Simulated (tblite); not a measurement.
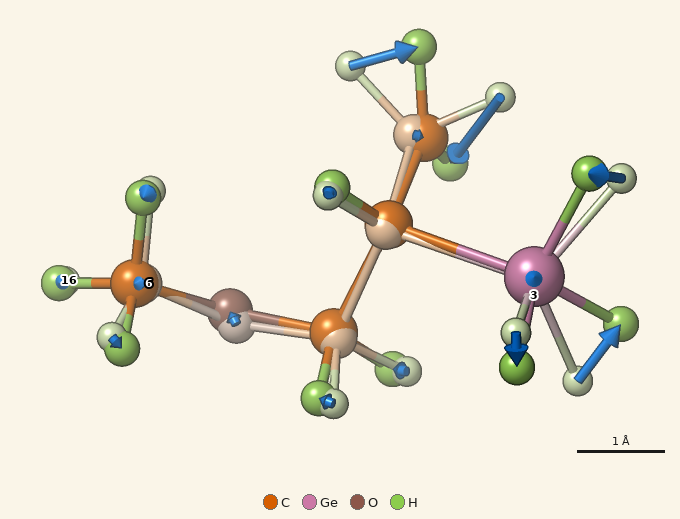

This is a relaxation of C$_{4}$H$_{11}$GeO (multiplicity 2). The starting structure is drawn faded, the final one solid; blue arrows show the displacements, at their true length. The two geometries are superimposed by the best rigid fit.

A ball-and-stick model, seen at a tilt.

Theory: GFN2-xTB geometry optimisation, gas phase (tblite 0.8.0). 

Atoms of which element are displaced furthest, and by how much?

Hydrogen: up to 1.59 Å, against 0.19 Å for germanium.

What did the optimiser do to the structure, and how much energy did it gain?

After 121 geometry steps the energy has fallen by 22.7 kcal/mol. The largest move after the best rigid fit is that of an H atom, 1.59 Å. By element the largest moves are H 1.59 Å, Ge 0.19 Å, O 0.18 Å, C 0.13 Å. Among the contacts that change: C–Ge 1.949 → 2.040 Å, Ge–H 1.573 → 1.496 Å, C–C 1.504 → 1.449 Å, Ge–H 1.549 → 1.497 Å. Among the angles between lasting bonds that change: C–C–H 109.1° → 119.9°, H–C–H 110.0° → 118.7°, O–C–H 110.5° → 104.8°. Among other motions, groups turn about C–Ge by about 30°.

Cost: the GFN2-xTB geometry optimisation behind this (17 atoms in its input) took 0.56 s of wall time on one thread of Arm Neoverse V2, with a peak memory of 0.18 GiB. The host was shared, so the time is rough.
